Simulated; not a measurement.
# B on Pt(100): change of the work function, part 2 of 4

Wanted: Δφ(θ) for B/Pt(100), starting from the hollow site.

Plane-wave DFT, PBE, built-in PAW.

So far, work function, upper face (eV): step 2 (the clean slab) 5.66.

**3. The covered slab, k-mesh 4×4×1, coverage 0.111 ML**

System of this step: BPt36 (B/Pt(100)). The cell holds 37 atoms: 36 Pt and 1 B. Its edges and angles: a = 8.316 Å, b = 8.316 Å, c = 25.076 Å, α = 90.0°, β = 90.0°, γ = 90.0°. Vacuum lies along c.

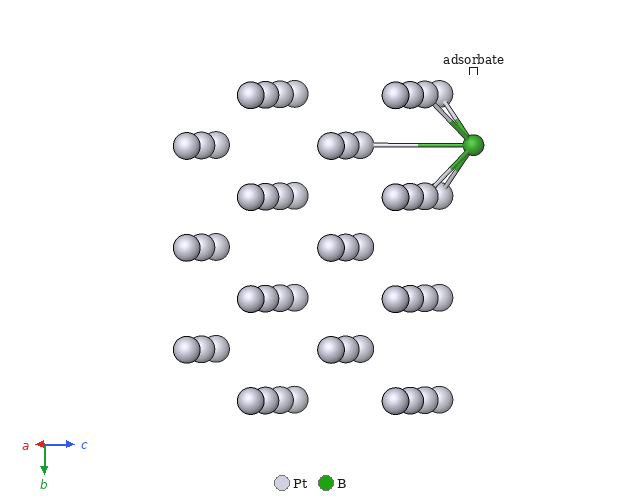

The cell of this step (platinum light grey, boron green). Bonds to atoms that aren't drawn are left out. Some periodic images of atoms are drawn too.

The clean slab as it ended is repeated in the plane and the adsorbate is set on one face; the cell's size fixes the coverage, and the k-mesh shrinks with it to keep the sampling density about even. Adsorbate and upper layers relax, since the dipole depends on the height.

Input file input.yaml:

```yaml
crystal:
  lattice:
    - [8.3155757469, 0.0, 0.0]
    - [0.0, 8.3155757469, 0.0]
    - [0.0, 0.0, 25.0756640547]
  atoms:
    - { symbol: Pt, position: [0.1666666667, 0.1666666667, 0.3589137253] }
    - { symbol: Pt, position: [0.0, 0.0, 0.4370771588] }
    - { symbol: Pt, position: [0.1666666667, 0.1666666667, 0.5170374842] }
    - { symbol: Pt, position: [0.0, 0.0, 0.5957367211] }
    - { symbol: Pt, position: [0.1666666667, 0.5, 0.3589137253] }
    - { symbol: Pt, position: [0.0, 0.3333333333, 0.4370771588] }
    - { symbol: Pt, position: [0.1666666667, 0.5, 0.5170374842] }
    - { symbol: Pt, position: [0.0, 0.3333333333, 0.5957367211] }
    - { symbol: Pt, position: [0.1666666667, 0.8333333333, 0.3589137253] }
    - { symbol: Pt, position: [0.0, 0.6666666667, 0.4370771588] }
    - { symbol: Pt, position: [0.1666666667, 0.8333333333, 0.5170374842] }
    - { symbol: Pt, position: [0.0, 0.6666666667, 0.5957367211] }
    - { symbol: Pt, position: [0.5, 0.1666666667, 0.3589137253] }
    - { symbol: Pt, position: [0.3333333333, 0.0, 0.4370771588] }
    - { symbol: Pt, position: [0.5, 0.1666666667, 0.5170374842] }
    - { symbol: Pt, position: [0.3333333333, 0.0, 0.5957367211] }
    - { symbol: Pt, position: [0.5, 0.5, 0.3589137253] }
    - { symbol: Pt, position: [0.3333333333, 0.3333333333, 0.4370771588] }
    - { symbol: Pt, position: [0.5, 0.5, 0.5170374842] }
    - { symbol: Pt, position: [0.3333333333, 0.3333333333, 0.5957367211] }
    - { symbol: Pt, position: [0.5, 0.8333333333, 0.3589137253] }
    - { symbol: Pt, position: [0.3333333333, 0.6666666667, 0.4370771588] }
    - { symbol: Pt, position: [0.5, 0.8333333333, 0.5170374842] }
    - { symbol: Pt, position: [0.3333333333, 0.6666666667, 0.5957367211] }
    - { symbol: Pt, position: [0.8333333333, 0.1666666667, 0.3589137253] }
    - { symbol: Pt, position: [0.6666666667, 0.0, 0.4370771588] }
    - { symbol: Pt, position: [0.8333333333, 0.1666666667, 0.5170374842] }
    - { symbol: Pt, position: [0.6666666667, 0.0, 0.5957367211] }
    - { symbol: Pt, position: [0.8333333333, 0.5, 0.3589137253] }
    - { symbol: Pt, position: [0.6666666667, 0.3333333333, 0.4370771588] }
    - { symbol: Pt, position: [0.8333333333, 0.5, 0.5170374842] }
    - { symbol: Pt, position: [0.6666666667, 0.3333333333, 0.5957367211] }
    - { symbol: Pt, position: [0.8333333333, 0.8333333333, 0.3589137253] }
    - { symbol: Pt, position: [0.6666666667, 0.6666666667, 0.4370771588] }
    - { symbol: Pt, position: [0.8333333333, 0.8333333333, 0.5170374842] }
    - { symbol: Pt, position: [0.6666666667, 0.6666666667, 0.5957367211] }
    - { symbol: B, position: [0.1666666667, 0.1666666667, 0.6410862747] }
kpoints:
  mp_grid: { grid: [4, 4, 1] }
hamiltonian:
  xc: pbe
scf:
  occupations: { method: fermi_dirac, width: 0.1 }
  convergence: { dr2_threshold: 1.0e-08 }
efield:
  axis: 3
  dipole_correction: true
  ramp_position: 0.97
  ramp_width: 0.06
relax:
  f_tol: 0.02
  max_steps: 60
  constraints:
    - { sites: [0, 1, 4, 5, 8, 9, 12, 13, 16, 17, 20, 21, 24, 25, 28, 29, 32, 33] }
output:
  write_potential: true
  write_density: true
  volumetric_format: npy
```

The run is started by

```sh
$ dft run input.yaml --threads 4 --pin off --max-ram 16384MiB --backend cpu --events-out ev --progress --plain --runs-dir out
```

Numbers of over 12 decimals in the logs are rounded to 6 here.

Log:

```text
[...]
Crystal: 37 atoms, lattice volume = 1733.952 Å³
Basis set: ecut = 420 eV, 33811 PW (Γ), exchange–correlation on 120×120×360 points (8 copies of the dense FFT grid, shifted against one another)
Bands: 391, of which v1, the nominal top of the filled ones, is band 326 counted from 1 (325 counted from 0)
Symmetry: 8 space group operations
[...]
k-points: 6 of 16
[...]
SCF iter   1: F=—  HF=-450970.718291 eV  |F-HF|=—  |Δ(HF+E_count)|=         —  Δρ=7.60e-3  dr2=6.39e0  ethr=1.77e-3  p=-0.023 e·Å  D=-2.37e-3 V/Å  ΔV_dip=0.06 eV  dr2_dipole=6.28e-2  V_vac-E_F(+/−)=5.25/5.19 eV  ⟨swp⟩=8.2  Hψ=9774  notcnv=0  defer=135
[...]
SCF iter  13: F=-450970.425068 eV  HF=-450970.425068 eV  |F-HF|=8.79e-9  |Δ(HF+E_count)|=   3.18e-8  Δρ=2.36e-7  dr2=2.34e-9  ethr=1.54e-12  p=0.010 e·Å  D=1.04e-3 V/Å  ΔV_dip=-0.03 eV  dr2_dipole=2.74e-11  V_vac-E_F(+/−)=5.63/5.66 eV  ⟨swp⟩=9.8  Hψ=15722  notcnv=0
SCF 1 converged in 13 iterations: F = -450970.425068 eV  dr2 = 2.34e-9
[...]
relax step   1: F+E_penalty+E_count = -450970.42506806 eV  Δ(F+E_penalty+E_count) = +0.000e0 eV  max|allowed force component| = 3.200e0 eV/Å  Δτ_max = 0.0000 Å  (13 SCF iters, accepted)
[...]
SCF iter  12: F=-450971.193571 eV  HF=-450971.193571 eV  |F-HF|=2.63e-8  |Δ(HF+E_count)|=   4.19e-8  Δρ=3.07e-7  dr2=4.64e-9  ethr=1.54e-12  p=-0.005 e·Å  D=-5.67e-4 V/Å  ΔV_dip=0.01 eV  dr2_dipole=2.69e-11  V_vac-E_F(+/−)=5.67/5.66 eV  ⟨swp⟩=9.5  Hψ=15387  notcnv=0
SCF 2 converged in 12 iterations: F = -450971.193571 eV  dr2 = 4.64e-9
relax step   2: F+E_penalty+E_count = -450971.19357148 eV  Δ(F+E_penalty+E_count) = -7.685e-1 eV  max|allowed force component| = 1.825e0 eV/Å  Δτ_max = 0.1949 Å  (12 SCF iters, accepted)
SCF iter   1: F=—  HF=-450971.483154 eV  |F-HF|=—  |Δ(HF+E_count)|=         —  Δρ=2.71e-3  dr2=1.92e-1  ethr=7.53e-4  p=-0.005 e·Å  D=-5.67e-4 V/Å  ΔV_dip=0.01 eV  dr2_dipole=1.14e-2  V_vac-E_F(+/−)=5.68/5.67 eV  ⟨swp⟩=4.7  Hψ=5267  notcnv=0  defer=195
[...]
SCF iter  12: F=-450971.456442 eV  HF=-450971.456442 eV  |F-HF|=9.14e-9  |Δ(HF+E_count)|=   2.14e-8  Δρ=2.13e-7  dr2=2.12e-9  ethr=1.54e-12  p=-0.013 e·Å  D=-1.40e-3 V/Å  ΔV_dip=0.04 eV  dr2_dipole=6.22e-11  V_vac-E_F(+/−)=5.70/5.66 eV  ⟨swp⟩=9.0  Hψ=14305  notcnv=0
SCF 3 converged in 12 iterations: F = -450971.456442 eV  dr2 = 2.12e-9
relax step   3: F+E_penalty+E_count = -450971.45644157 eV  Δ(F+E_penalty+E_count) = -2.629e-1 eV  max|allowed force component| = 5.316e-1 eV/Å  Δτ_max = 0.1949 Å  (12 SCF iters, accepted)
[...]
relax step   4: F+E_penalty+E_count = -450971.53622416 eV  Δ(F+E_penalty+E_count) = -7.978e-2 eV  max|allowed force component| = 2.711e-1 eV/Å  Δτ_max = 0.1391 Å  (11 SCF iters, accepted)
[...]
relax step   5: F+E_penalty+E_count = -450971.55909150 eV  Δ(F+E_penalty+E_count) = -2.287e-2 eV  max|allowed force component| = 1.014e-1 eV/Å  Δτ_max = 0.1145 Å  (11 SCF iters, accepted)
[...]
relax step   6: F+E_penalty+E_count = -450971.56244860 eV  Δ(F+E_penalty+E_count) = -3.357e-3 eV  max|allowed force component| = 2.505e-2 eV/Å  Δτ_max = 0.0485 Å  (10 SCF iters, accepted)
SCF iter   1: F=—  HF=-450971.564218 eV  |F-HF|=—  |Δ(HF+E_count)|=         —  Δρ=2.66e-4  dr2=1.57e-3  ethr=2.22e-6  p=-0.023 e·Å  D=-2.40e-3 V/Å  ΔV_dip=0.06 eV  dr2_dipole=1.11e-4  V_vac-E_F(+/−)=5.73/5.66 eV  ⟨swp⟩=3.2  Hψ=4996  notcnv=0  defer=196
[...]
SCF iter   9: F=-450971.562723 eV  HF=-450971.562723 eV  |F-HF|=2.21e-8  |Δ(HF+E_count)|=   4.49e-8  Δρ=3.12e-7  dr2=3.58e-9  ethr=1.54e-12  p=-0.023 e·Å  D=-2.42e-3 V/Å  ΔV_dip=0.06 eV  dr2_dipole=9.02e-11  V_vac-E_F(+/−)=5.72/5.66 eV  ⟨swp⟩=9.0  Hψ=14429  notcnv=0
SCF 7 converged in 9 iterations: F = -450971.562723 eV  dr2 = 3.58e-9
relax step   7: F+E_penalty+E_count = -450971.56272347 eV  Δ(F+E_penalty+E_count) = -2.749e-4 eV  max|allowed force component| = 9.078e-3 eV/Å  Δτ_max = 0.0187 Å  (9 SCF iters, accepted)
NSCF: frozen V_eff on 6 k-points
the search or the solves at the SCF's close may have found levels that the self-consistency loop had missed (the run counts none). By its estimate they hold under 1e-12 electrons; where the run keeps them, the occupations were computed again with them
[...]
SCF converged after 9 iterations
Free energy (F): -450971.562723 eV
[...]
Internal energy: -450969.574506 eV  (E = F + TS)
E sigma→0 (E₀):  -450970.568615 eV
Entropy (-TS):   -1.988217 eV (-53.736 meV/atom)
Fermi energy:    3.434845 eV
Dipole field:    D = -0.002417 V/Å  (p = -0.023158 e·Å, saw-weighted, corrected)
Work function:   Φ+ = 5.7250 eV   Φ− = 5.6644 eV
[...]
--- Forces (eV/Å), atoms counted from 1 ---
  atom   1  Pt    -0.00000000     0.00000000    -0.06130990
  atom   2  Pt    -0.00884588    -0.00884588     0.11423362
  atom   3  Pt    -0.00000000     0.00000000     0.00799459
  atom   4  Pt     0.00026884     0.00026884    -0.00177073
  atom   5  Pt     0.00000000     0.00591067    -0.08465720
  atom   6  Pt    -0.00884588     0.00884588     0.11423362
  atom   7  Pt     0.00000000     0.00292462     0.00073228
  atom   8  Pt     0.00026884    -0.00026884    -0.00177073
  atom   9  Pt     0.00000000    -0.00591067    -0.08465720
  atom  10  Pt    -0.03774969     0.00000000     0.08248101
  atom  11  Pt     0.00000000    -0.00292462     0.00073228
  atom  12  Pt    -0.00133918     0.00000000     0.00067572
  atom  13  Pt     0.00591067     0.00000000    -0.08465720
  atom  14  Pt     0.00884588    -0.00884588     0.11423362
  atom  15  Pt     0.00292462     0.00000000     0.00073228
  atom  16  Pt    -0.00026884     0.00026884    -0.00177073
  atom  17  Pt     0.00571315     0.00571315    -0.07970467
  atom  18  Pt     0.00884588     0.00884588     0.11423362
  atom  19  Pt     0.00001975     0.00001975    -0.00026836
  atom  20  Pt    -0.00026884    -0.00026884    -0.00177073
  atom  21  Pt     0.00571315    -0.00571315    -0.07970467
  atom  22  Pt     0.03774969     0.00000000     0.08248101
  atom  23  Pt     0.00001975    -0.00001975    -0.00026836
  atom  24  Pt     0.00133918     0.00000000     0.00067572
  atom  25  Pt    -0.00591067     0.00000000    -0.08465720
  atom  26  Pt     0.00000000    -0.03774969     0.08248101
  atom  27  Pt    -0.00292462     0.00000000     0.00073228
  atom  28  Pt     0.00000000    -0.00133918     0.00067572
  atom  29  Pt    -0.00571315     0.00571315    -0.07970467
  atom  30  Pt     0.00000000     0.03774969     0.08248101
  atom  31  Pt    -0.00001975     0.00001975    -0.00026836
  atom  32  Pt     0.00000000     0.00133918     0.00067572
  atom  33  Pt    -0.00571315    -0.00571315    -0.07970467
  atom  34  Pt    -0.00000000     0.00000000    -0.06586662
  atom  35  Pt    -0.00001975    -0.00001975    -0.00026836
  atom  36  Pt     0.00000000     0.00000000    -0.00907781
  atom  37  B      0.00000000     0.00000000     0.00136234
  max |Σ_I F_I| component: 1.07e-5 eV/Å
--- Band table (eV; the first three rows and the last of 6) ---
  k-point 0: bands = [... 322 lower, 3.1021, 3.2151, 3.3150, 3.3150, 3.3576, 3.3820, 3.4000, 3.4382, ... 61 higher]
  k-point 1: bands = [... 322 lower, 3.2947, 3.3473, 3.3995, 3.4074, 3.4187, 3.4195, 3.4460, 3.4552, ... 61 higher]
  k-point 2: bands = [... 322 lower, 3.3141, 3.3445, 3.3913, 3.4199, 3.4284, 3.4308, 3.5247, 3.5669, ... 61 higher]
  k-point 5: bands = [... 322 lower, 3.4381, 3.4794, 3.5307, 3.5307, 3.5828, 3.6016, 3.9030, 3.9761, ... 61 higher]
--- Relaxed structure (7 steps of the walk, 7 accepted, 0 SCFs on fresh bases) ---
  F+E_penalty+E_count = -450971.56272347 eV   max|allowed force component| = 9.078e-3 eV/Å
  atoms:
    - { symbol: Pt, position: [0.166667, 0.166667, 0.3589137253] }
    - { symbol: Pt, position: [1.6666659794015235e-11, 1.6666659794015235e-11, 0.437077] }
    - { symbol: Pt, position: [0.166667, 0.166667, 0.517402] }
    - { symbol: Pt, position: [-0.00704291, -0.00704291, 0.600891] }
    - { symbol: Pt, position: [0.166667, 0.500000, 0.3589137253] }
    - { symbol: Pt, position: [1.6666659794015235e-11, 0.333333, 0.437077] }
    - { symbol: Pt, position: [0.166667, 0.499380, 0.517333] }
    - { symbol: Pt, position: [-0.00704291, 0.340376, 0.600891] }
    - { symbol: Pt, position: [0.166667, 0.833333, 0.3589137253] }
    - { symbol: Pt, position: [1.6666659794015235e-11, 0.666667, 0.437077] }
    - { symbol: Pt, position: [0.166667, 0.833953, 0.517333] }
    - { symbol: Pt, position: [0.000510891, 0.666667, 0.596276] }
    - { symbol: Pt, position: [0.500000, 0.166667, 0.3589137253] }
    - { symbol: Pt, position: [0.333333, 1.6666659794015235e-11, 0.437077] }
    - { symbol: Pt, position: [0.499380, 0.166667, 0.517333] }
    - { symbol: Pt, position: [0.340376, -0.00704291, 0.600891] }
    - { symbol: Pt, position: [0.500000, 0.500000, 0.3589137253] }
    - { symbol: Pt, position: [0.333333, 0.333333, 0.437077] }
    - { symbol: Pt, position: [0.499213, 0.499213, 0.517136] }
    - { symbol: Pt, position: [0.340376, 0.340376, 0.600891] }
    - { symbol: Pt, position: [0.500000, 0.833333, 0.3589137253] }
    - { symbol: Pt, position: [0.333333, 0.666667, 0.437077] }
    - { symbol: Pt, position: [0.499213, 0.834120, 0.517136] }
    - { symbol: Pt, position: [0.332822, 0.666667, 0.596276] }
    - { symbol: Pt, position: [0.833333, 0.166667, 0.3589137253] }
    - { symbol: Pt, position: [0.666667, 1.6666659794015235e-11, 0.437077] }
    - { symbol: Pt, position: [0.833953, 0.166667, 0.517333] }
    - { symbol: Pt, position: [0.666667, 0.000510891, 0.596276] }
    - { symbol: Pt, position: [0.833333, 0.500000, 0.3589137253] }
    - { symbol: Pt, position: [0.666667, 0.333333, 0.437077] }
    - { symbol: Pt, position: [0.834120, 0.499213, 0.517136] }
    - { symbol: Pt, position: [0.666667, 0.332822, 0.596276] }
    - { symbol: Pt, position: [0.833333, 0.833333, 0.3589137253] }
    - { symbol: Pt, position: [0.666667, 0.666667, 0.437077] }
    - { symbol: Pt, position: [0.834120, 0.834120, 0.517136] }
    - { symbol: Pt, position: [0.666667, 0.666667, 0.595570] }
    - { symbol: B, position: [0.166667, 0.166667, 0.612743] }
```

The job ended after 24 min (4 threads of Arm Neoverse V1, shared host; peak memory 12 GiB).

Step by step:

```tsv
step	energy less that of the first step (eV)	largest force component (eV/Å)
1	0.0000	3.1997
2	-0.7685	1.8246
3	-1.0314	0.5316
4	-1.1112	0.2711
5	-1.1340	0.1014
6	-1.1374	0.0251
7	-1.1377	0.0091
```

Forces are held to the 8 operations that the run works with; a distortion that breaks them can't arise in this run.

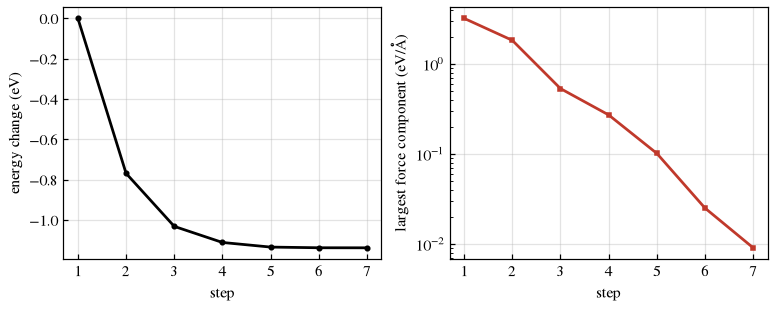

Energy and largest force along the relaxation.

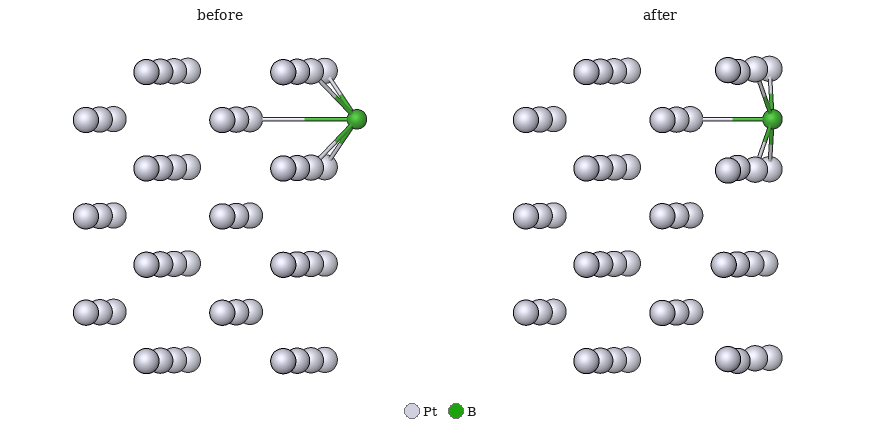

The structure before and after the relaxation, drawn at the same scale. Bonds to atoms that aren't drawn are left out.

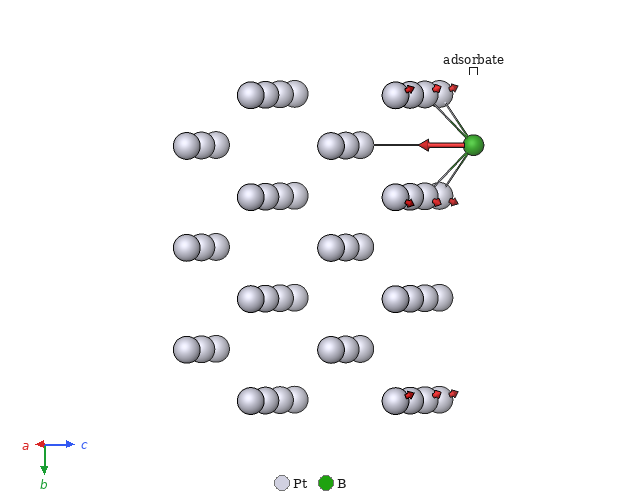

Displacements in the relaxation, exaggerated; the longest in the cell stands for 0.71 Å. Bonds to atoms that aren't drawn are left out. Some periodic images of atoms are drawn too.

The atoms that moved most (Å):

```tsv
atom	dx	dy	dz	length
B37	0.000	0.000	-0.711	0.711
Pt4	-0.059	-0.059	0.129	0.154
Pt16	0.059	-0.059	0.129	0.154
Pt8	-0.059	0.059	0.129	0.154
Pt20	0.059	0.059	0.129	0.154
Pt24	-0.004	0.000	0.014	0.014
Pt32	0.000	-0.004	0.014	0.014
Pt28	0.000	0.004	0.014	0.014
```

Final coordinates:

```
Pt B
1.0
     8.31558    0.00000    0.00000
     0.00000    8.31558    0.00000
     0.00000    0.00000   25.07566
Pt B
36 1
Cartesian
  1.3859 1.3859 9.0000
  0.0000 0.0000 10.9600
  1.3859 1.3859 12.9742
  -0.0586 -0.0586 15.0677
  1.3859 4.1578 9.0000
  0.0000 2.7719 10.9600
  1.3859 4.1526 12.9725
  -0.0586 2.8304 15.0677
  1.3859 6.9296 9.0000
  0.0000 5.5437 10.9600
  1.3859 6.9348 12.9725
  0.0042 5.5437 14.9520
  4.1578 1.3859 9.0000
  2.7719 0.0000 10.9600
  4.1526 1.3859 12.9725
  2.8304 -0.0586 15.0677
  4.1578 4.1578 9.0000
  2.7719 2.7719 10.9600
  4.1512 4.1512 12.9675
  2.8304 2.8304 15.0677
  4.1578 6.9296 9.0000
  2.7719 5.5437 10.9600
  4.1512 6.9362 12.9675
  2.7676 5.5437 14.9520
  6.9296 1.3859 9.0000
  5.5437 0.0000 10.9600
  6.9348 1.3859 12.9725
  5.5437 0.0042 14.9520
  6.9296 4.1578 9.0000
  5.5437 2.7719 10.9600
  6.9362 4.1512 12.9675
  5.5437 2.7676 14.9520
  6.9296 6.9296 9.0000
  5.5437 5.5437 10.9600
  6.9362 6.9362 12.9675
  5.5437 5.5437 14.9343
  1.3859 1.3859 15.3649
```

This step gave:

```yaml
energy_at_zero_smearing: -450970.5686 eV
work_function_upper_face: 5.725 eV
work_function_lower_face: 5.664 eV
dipole_along_the_normal: -0.02316 e·Å
step_between_the_vacuum_levels: 0.06060 eV
```

Running mean over 1.96 Å of the planar mean; the ramp of the sawtooth is left out. Table of electron's electrostatic potential energy less the Fermi level by z:

```tsv
z (Å)	electron's electrostatic potential energy less the Fermi level (eV)
4	5.66
6	5.62
8	-3.03
10	-12.0
12	-11.6
14	-11.2
16	-3.55
18	5.68
20	5.72
22	5.72
```

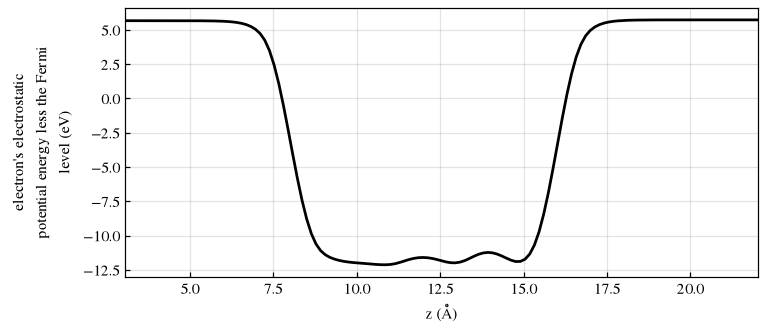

Electron's electrostatic potential energy less the Fermi level, plotted against z.

The relaxation took 7 steps and lowered the energy by 1.1 eV; the largest force on the free atoms ends at 0.0091 eV/Å.

The covered face has 5.72 eV, +0.07 eV against the clean one; the bare back face has moved by +0.01 eV, a measure of how thin the slab is.

(Part 2 of 4 ends here.)

[Logs are printed without paths, hosts, clocks, repeated set-up lines and the standing remarks that a program may print on its own settings, such as how far it seeks lower states.]

[Hosts, paths, dates, database ids (printed as entryN), source tags and the programs' standing remarks are cut or masked in the printed files.]

[Maps of the electrostatic potential energy from the program leave out the sawtooth potential of an applied field or a dipole correction, so their vacuum need not be flat; planar profiles and work functions include it.]
